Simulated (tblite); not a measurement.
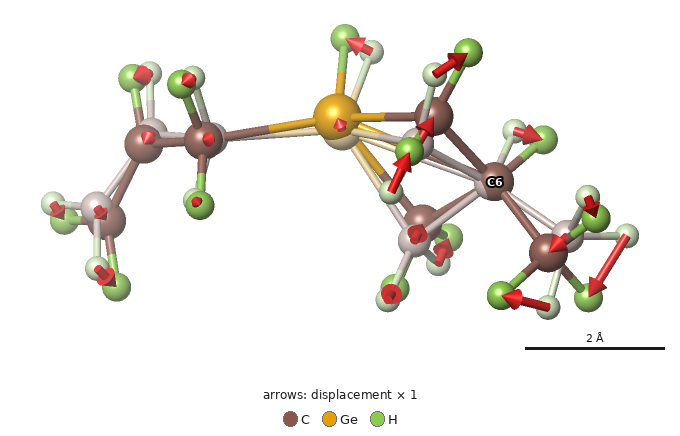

This is a relaxation of C$_{7}$H$_{14}$Ge. The starting structure is drawn faded, the final one solid; red arrows show the displacements, at their true length. The two geometries are superimposed by the best rigid fit.

Style: ball-and-stick. Shown at a tilt.

Theory: GFN2-xTB geometry optimisation, gas phase (tblite). 

Atoms of which element are displaced furthest, and by how much?

Hydrogen: up to 1.06 Å, against 0.47 Å for carbon.

What did the optimiser do to the structure, and how much energy did it gain?

An H atom moves most after the best rigid fit: 1.06 Å. Largest moves by element: H 1.06 Å, C 0.47 Å, Ge 0.20 Å. Near-neighbour distances that change, for instance: C–Ge 2.375 → 2.513 Å, C–Ge 1.932 → 2.018 Å, C–Ge 1.910 → 1.995 Å, C–Ge 1.954 → 1.999 Å. Bond angles that change, for instance: C–C–C 87.7° → 101.7°, Ge–C–H 110.1° → 121.9°, C–C–C 115.8° → 124.5°. Among other motions, torsion angles change about C–C by about 30°. Over 107 geometry steps the energy falls by 143.3 kJ/mol.

Cost: the GFN2-xTB geometry optimisation behind this (22 atoms in its input) needed 1.6 s of wall time on one thread of Arm Neoverse N1, with a peak memory of 0.18 GiB. The host was shared, so the time is rough.
